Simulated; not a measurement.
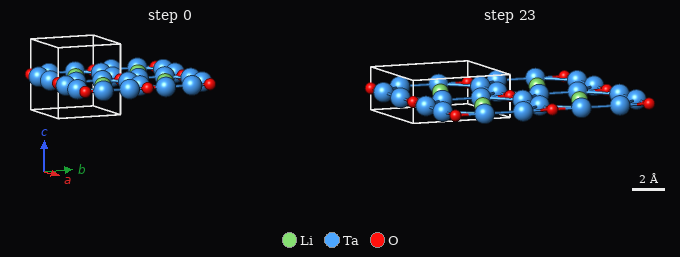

The structure of solid LiTa4O (a generated structure, set up in P4/mmm) (coarse preliminary run) before (left) and after (right) a relaxation, at one scale.

A ball-and-stick model of the cell of the calculation, repeated 2 × 2 × 1 with one cell outlined, seen slightly off an axis.

Computed with DFT PBE, scalar-relativistic, plane waves, PAW.

Input file:
```yaml
crystal:
  lattice:
    - [4.35076495, 0.0, 0.0]
    - [0.0, 4.35076495, 0.0]
    - [0.0, 0.0, 4.57343693]
  atoms:
    - { symbol: Li, position: [0.5, 0.5, 0.5] }
    - { symbol: Ta, position: [0.70969157, 0.0, 0.5] }
    - { symbol: Ta, position: [0.29030843, 0.0, 0.5] }
    - { symbol: Ta, position: [0.0, 0.70969157, 0.5] }
    - { symbol: Ta, position: [0.0, 0.29030843, 0.5] }
    - { symbol: O, position: [0.0, 0.0, 0.5] }
basis:
  ecutwfc: 420
kpoints:
  mp_grid: { grid: [4, 4, 4] }
hamiltonian:
  xc: pbe
scf:
  occupations: { method: gaussian, width: 0.1 }
  lower_state_search: "off"
output:
  forces: true
  stress: true
  eigenvalues: true
relax:
  adjacent_minimum: "off"
  f_tol: 0.04
  max_steps: 70
  cell: { stress_tol: 0.4 }
```

Run as
```bash
dft run input.yaml --threads 1 --pin off --max-ram 2560MiB --backend cpu --events-out ev --progress --plain --runs-dir out
```

> Describe what moved and what it gained.

After 20 accepted moves (23 points after the start) the energy has fallen by 24674 meV per atom. Largest force component: 120 eV/Å at the start, 0.0052 eV/Å at the end. Pressure: 610.46 GPa at the start and 0.26 GPa at the end. The line search rejected the trial step at point 13 of the run, counted from 0. The SCF was repeated twice at an unchanged geometry on a basis and grid sized afresh for the cell, which shifted the energy by 465 meV per atom at most. The largest moves relative to the cell, 0.068 Å, are those of Ta2, Ta3, Ta4 and Ta5. Ta2 goes along −a. Li and O stay in place. The drawn cell changes as follows: a = b 4.351 → 6.756 Å (+55.3 %), c 4.573 → 2.774 Å (−39.3 %); the volume changes by +46.2 %. Near-neighbour distances that change, for instance: Ta2–Ta4 3.336 → 5.144 Å, Ta2–Ta2 4.573 → 2.774 Å, Ta2–Ta3 2.526 → 4.059 Å, Li1–Ta2 2.359 → 3.637 Å. The space group stays P4/mmm (No. 123).

Cost: the PBE cell relaxation behind this (6 atoms in its input) needed 1.8 min of wall time on one thread of Arm Neoverse V2, with a peak memory of 0.41 GiB. The host was shared, and the program was a development build.
